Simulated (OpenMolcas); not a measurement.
# Run report: C₂HF₃O₂, single-point calculation (part 1 of 3)

System: C₂HF₃O₂.
Method: CASSCF/ANO-XS-VDZ (OpenMolcas 26.06).

The geometry comes from this level: GFN2-xTB.

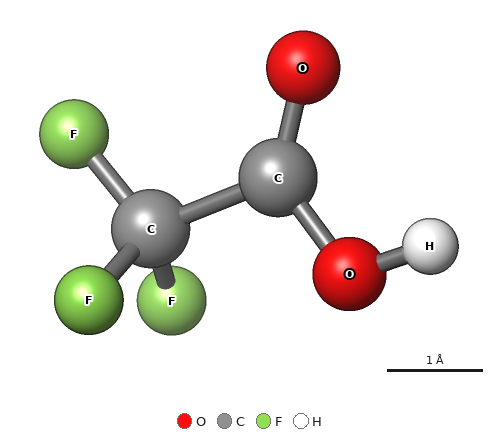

**Figure 1.** The structure (ball-and-stick view, seen at a tilt). Bond lengths as drawn: C–C 1.56 Å, C–F 1.33 to 1.34 Å, C–O 1.19 to 1.32 Å and H–O 0.97 Å.

Summary

| quantity | value |
| --- | --- |
| outcome | converged |
| total energy | −524.196448 hartree |
| CASSCF energy | −524.196448 hartree |
| basis functions | 65 |
| hardware | 1 thread of Arm Neoverse V2, 24 GiB of memory available, shared host |
| wall time | 5.1 s |
| peak memory | 0.37 GiB |

These settings are looser than, or depart from, a standard set-up, so the numbers are not reference values for this system. The record of the run, not the program, notes: basis set made for a relativistic Hamiltonian, run without one.

The input
```
* C2HF3O2 CASSCF

&GATEWAY
  Coord
  8
  angstrom
  O        1.722320      -0.318620       0.209600
  C        0.532580      -0.356930       0.214640
  O       -0.228650      -1.293700       0.740610
  C       -0.368010       0.741380      -0.430980
  F        0.361470       1.725630      -0.947290
  F       -1.196750       1.275490       0.471380
  F       -1.117830       0.229130      -1.412310
  H        0.294870      -2.002390       1.154340
  Basis = ANO-XS-MB
  Group = NoSym

&SEWARD

&RASSCF
  FileOrb = $CurrDir/step1.ScfOrb
  Alter = 5
  1 12 26
  1 14 27
  1 15 28
  1 29 34
  1 31 35
  Spin = 1
  Nactel = 6 0 0
  Inactive = 25
  Ras2 = 6
  OrbListing = Nothing
>>> COPY $Project.RunFile RUNFIL1
>>> COPY $Project.RasOrb INPORB

&GATEWAY
  Coord
  8
  angstrom
  O        1.722320      -0.318620       0.209600
  C        0.532580      -0.356930       0.214640
  O       -0.228650      -1.293700       0.740610
  C       -0.368010       0.741380      -0.430980
  F        0.361470       1.725630      -0.947290
  F       -1.196750       1.275490       0.471380
  F       -1.117830       0.229130      -1.412310
  H        0.294870      -2.002390       1.154340
  Basis = ANO-XS-VDZ
  Group = NoSym
  RICD

&SEWARD
>>> COPY $Project.RunFile RUNFIL2

&EXPBAS

&RASSCF
  FileOrb = $Project.ExpOrb
  Spin = 1
  Nactel = 6 0 0
  Inactive = 25
  Ras2 = 6
  OrbListing = Nothing
  OrbAppear = Compact
```

Launch command:
```bash
export MOLCAS_MEM=1860
pymolcas step2.inp > step2.log
```

Output
```
--- Start Module: gateway ---

                                              &GATEWAY

                       available to each process: 1.9 GB of memory, 1 thread

++    Symmetry information:
      ---------------------

                    Character Table for C1

                             E
                    a        1  x, y, xy, Rz, z, xz, Ry, yz, Rx, I
--

++    Basis set information:
      ----------------------

      Basis set label: O.ANO-XS...2S1P.

      Electronic valence basis set:
      ------------------
      Associated Effective Charge   8.000000 au
      Associated Actual Charge      8.000000 au
      Nuclear Model: Finite nucleus - Gaussian distribution
        Gaussian exponent, Xi/bohr**(-2):  5.86314E+08

      Shell  nPrim  nBasis  Cartesian Spherical Contaminant
         s       8       2        X
         p       4       1        X

      Basis set label: C.ANO-XS...2S1P.

      Electronic valence basis set:
      ------------------
      Associated Effective Charge   6.000000 au
      Associated Actual Charge      6.000000 au
      Nuclear Model: Finite nucleus - Gaussian distribution
        Gaussian exponent, Xi/bohr**(-2):  6.80775E+08

      Shell  nPrim  nBasis  Cartesian Spherical Contaminant
         s       8       2        X
         p       4       1        X

      Basis set label: O.ANO-XS...2S1P.

      Electronic valence basis set:
      ------------------
      Associated Effective Charge   8.000000 au
      Associated Actual Charge      8.000000 au
      Nuclear Model: Finite nucleus - Gaussian distribution
        Gaussian exponent, Xi/bohr**(-2):  5.86314E+08

      Shell  nPrim  nBasis  Cartesian Spherical Contaminant
         s       8       2        X
         p       4       1        X

      Basis set label: C.ANO-XS...2S1P.

      Electronic valence basis set:
      ------------------
      Associated Effective Charge   6.000000 au
      Associated Actual Charge      6.000000 au
      Nuclear Model: Finite nucleus - Gaussian distribution
        Gaussian exponent, Xi/bohr**(-2):  6.80775E+08

      Shell  nPrim  nBasis  Cartesian Spherical Contaminant
         s       8       2        X
         p       4       1        X

      Basis set label: F.ANO-XS...2S1P.

      Electronic valence basis set:
      ------------------
      Associated Effective Charge   9.000000 au
      Associated Actual Charge      9.000000 au
      Nuclear Model: Finite nucleus - Gaussian distribution
        Gaussian exponent, Xi/bohr**(-2):  5.35469E+08

      Shell  nPrim  nBasis  Cartesian Spherical Contaminant
         s       8       2        X
         p       4       1        X

      Basis set label: H.ANO-XS...1S.

      Electronic valence basis set:
      ------------------
      Associated Effective Charge   1.000000 au
      Associated Actual Charge      1.000000 au
      Nuclear Model: Finite nucleus - Gaussian distribution
        Gaussian exponent, Xi/bohr**(-2):  2.12482E+09

      Shell  nPrim  nBasis  Cartesian Spherical Contaminant
         s       4       1        X
--

++    Molecular structure info:
      -------------------------

                    ************************************************
                    **** Cartesian Coordinates / bohr, angstrom ****
                    ************************************************

     Center  Label                x              y              z                     x              y              z
        1      O1               3.254713      -0.602105       0.396087              1.722320      -0.318620       0.209600
        2      C2               1.006430      -0.674500       0.405611              0.532580      -0.356930       0.214640
        3      O3              -0.432086      -2.444739       1.399550             -0.228650      -1.293700       0.740610
        4      C4              -0.695438       1.401005      -0.814434             -0.368010       0.741380      -0.430980
        5      F5               0.683079       3.260968      -1.790119              0.361470       1.725630      -0.947290
        6      F6              -2.261530       2.410327       0.890779             -1.196750       1.275490       0.471380
        7      F7              -2.112393       0.432993      -2.668879             -1.117830       0.229130      -1.412310
        8      H8               0.557224      -3.783969       2.181386              0.294870      -2.002390       1.154340

                    ***************************************
                    *    InterNuclear Distances / bohr    *
                    ***************************************

               1 O1            2 C2            3 O3            4 C4            5 F5            6 F6
    1 O1       0.000000
    2 C2       2.249468        0.000000
    3 O3       4.242019        2.488170        0.000000
    4 C4       4.591460        2.948319        4.445315        0.000000
    5 F5       5.129924        4.518151        6.631189        2.512316        0.000000
    6 F6       6.304633        4.520078        5.213192        2.525693        4.072042        0.000000
    7 F7       6.266679        4.517309        5.258981        2.526613        4.072386        4.074710
    8 H8       4.537401        3.608873        1.839440        6.117847        8.088252        6.926784

               7 F7            8 H8
    7 F7       0.000000
    8 H8       6.959504        0.000000

                    *******************************************
                    *    InterNuclear Distances / angstrom    *
                    *******************************************

               1 O1            2 C2            3 O3            4 C4            5 F5            6 F6
    1 O1       0.000000
    2 C2       1.190367        0.000000
    3 O3       2.244780        1.316683        0.000000
    4 C4       2.429696        1.560183        2.352359        0.000000
    5 F5       2.714639        2.390903        3.509074        1.329460        0.000000
    6 F6       3.336268        2.391922        2.758703        1.336539        2.154832        0.000000
    7 F7       3.316184        2.390457        2.782933        1.337026        2.155014        2.156243
    8 H8       2.401089        1.909733        0.973390        3.237425        4.280119        3.665496

               7 F7            8 H8
    7 F7       0.000000
    8 H8       3.682811        0.000000

                    **************************************
                    *    Valence Bond Angles / degree    *
                    **************************************
                          Atom centers                 Phi
                      1 O1       2 C2       3 O3       127.04
                      1 O1       2 C2       4 C4       123.54
                      3 O3       2 C2       4 C4       109.42
                      2 C2       3 O3       8 H8       112.14
                      2 C2       4 C4       5 F5       111.42
                      2 C2       4 C4       6 F6       111.09
                      2 C2       4 C4       7 F7       110.96
                      5 F5       4 C4       6 F6       107.85
                      5 F5       4 C4       7 F7       107.84
                      6 F6       4 C4       7 F7       107.51

           ***************************************************************
           *              Valence Dihedral Angles / degree               *
           ***************************************************************
                    Atom centers                       Phi1     Phi2     Theta
           1 O1       2 C2       3 O3       8 H8        127.04   112.14     0.01
           4 C4       2 C2       3 O3       8 H8        109.42   112.14   179.89
           1 O1       2 C2       4 C4       5 F5        123.54   111.42    -1.62
           1 O1       2 C2       4 C4       6 F6        123.54   111.09  -121.90
           1 O1       2 C2       4 C4       7 F7        123.54   110.96   118.56
           3 O3       2 C2       4 C4       5 F5        109.42   111.42   178.50
           3 O3       2 C2       4 C4       6 F6        109.42   111.09    58.22
           3 O3       2 C2       4 C4       7 F7        109.42   110.96   -61.33
--

            Nuclear Potential Energy            336.70450188 au

--- Stop Module: gateway /rc=_RC_ALL_IS_WELL_ ---

--- Start Module: seward ---

                                              &SEWARD

                       available to each process: 1.9 GB of memory, 1 thread

               SEWARD will generate:
                  Multipole Moment integrals up to order  2
                  Kinetic Energy integrals
                  Nuclear Attraction integrals (finite nuclei - Gaussian type)
                  One-Electron Hamiltonian integrals
                  Velocity integrals
                  Orbital angular momentum around ( -0.1814   0.6329  -0.3665 )
                  Velocity quadrupole around ( -0.1814   0.6329  -0.3665 )
                  Two-Electron Repulsion integrals

                   Integrals are discarded if absolute value <: 1.00E-14
                   Integral cutoff threshold is set to       <: 1.00E-16

            Nuclear Potential Energy            336.70450188 au

      Basis set specifications :
      Symmetry species         a
      Basis functions           36

--- Stop Module: seward /rc=_RC_ALL_IS_WELL_ ---

--- Start Module: rasscf ---

                                              &RASSCF

                       available to each process: 1.9 GB of memory, 1 thread

      Header of the ONEINT file:
      --------------------------

      OrdInt status: non-squared

      Cartesian coordinates in angstrom:
      -----------------------------------------------------
      No.  Label        X            Y            Z
      -----------------------------------------------------
       1   O1         1.72232000  -0.31862000   0.20960000
       2   C2         0.53258000  -0.35693000   0.21464000
       3   O3        -0.22865000  -1.29370000   0.74061000
       4   C4        -0.36801000   0.74138000  -0.43098000
       5   F5         0.36147000   1.72563000  -0.94729000
       6   F6        -1.19675000   1.27549000   0.47138000
       7   F7        -1.11783000   0.22913000  -1.41231000
       8   H8         0.29487000  -2.00239000   1.15434000
      -----------------------------------------------------
      Nuclear repulsion energy =  336.70450188

++    Wave function specifications:
      -----------------------------

      Number of closed shell electrons          50
      Number of electrons in active shells       6
      Max number of holes in RAS1 space          0
      Max nr of electrons in RAS3 space          0
      Number of inactive orbitals               25
      Number of active orbitals                  6
      Number of secondary orbitals               5
      Spin quantum number                      0.0
      State symmetry                             1
--

++    Orbital specifications:
      -----------------------

      Symmetry species                           1
                                                 a
      Frozen orbitals                            0
      Inactive orbitals                         25
      Active orbitals                            6
      RAS1 orbitals                              0
      RAS2 orbitals                              6
      RAS3 orbitals                              0
      Secondary orbitals                         5
      Deleted orbitals                           0
      Number of basis functions                 36
--

++    CI expansion specifications:
      ----------------------------

      Number of CSFs                           175
      Number of spin combinations              210
      Number of determinants                   400
      Number of root(s) required                 1
      Root chosen for geometry opt.              1
      CI root used                               1

      highest root included in the CI            1
      max. size of the explicit Hamiltonian    175
--

++    Optimization specifications:
      ----------------------------

      RASSCF algorithm: Conventional
      Maximum number of macro iterations       200
      Maximum number of SX iterations          100
      Threshold for RASSCF energy            1.000E-08
      Threshold for max MO rotation          1.000E-01
      Threshold for max BLB element          1.000E-04
      Level shift parameter                  5.000E-01
      Make Quasi-Newton update
--

      The MO-coefficients are taken from the file:
      step1.ScfOrb
      Title: SCF orbitals

      Total molecular charge    0.00

      Molecular orbitals exchanged:
        In symmetry  1 :  12  26
        In symmetry  1 :  14  27
        In symmetry  1 :  15  28
        In symmetry  1 :  29  34
        In symmetry  1 :  31  35
```
